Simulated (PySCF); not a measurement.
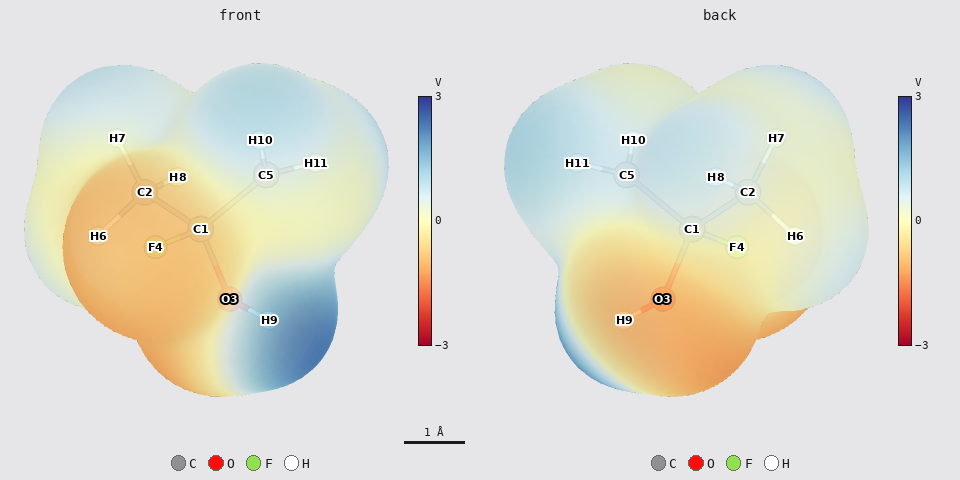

The picture shows: C3H6FO (doublet). The molecular electrostatic potential painted on the density surface at 0.002 e/bohr³, seen from the front and from behind; the colour scale runs from red (negative) to blue (positive).

Geometry: PBE0-D3(BJ)/def2-SVP.

These are results of UKS B3LYP, IGLO-III on C F O, pcH-1 on H, non-relativistic, mean-field spin-orbit, GIAO in PySCF, not measurements.

```xyz
11

C    -0.0305    0.1627    0.3551
C     1.1822   -0.2618   -0.4473
O    -0.0981    1.5419    0.3054
F     0.1826   -0.2335    1.6710
C    -1.3040   -0.4747   -0.0927
H     2.0675    0.2396   -0.0301
H     1.3176   -1.3495   -0.3866
H     1.0667    0.0351   -1.4982
H    -0.9150    1.8110    0.7435
H    -1.6722   -1.3691    0.4124
H    -1.7665   -0.1398   -1.0234
```

Which sites attract a positive test charge, and which a negative one?

Answer. A positive charge is drawn to the negative regions and a negative charge to the positive ones. The most negative region (about −1.3 V, or −30 kcal/mol for a unit charge) lies over O3, the most positive (about +2.3 V, or +53 kcal/mol for a unit charge) over H9. O3 is a likely acceptor of a hydrogen bond.

Run time: the PySCF run behind this (11 atoms in its input) took 15 s on one thread of AMD EPYC 9R45, with a peak memory of 0.95 GiB. The host was shared, so the time is rough.
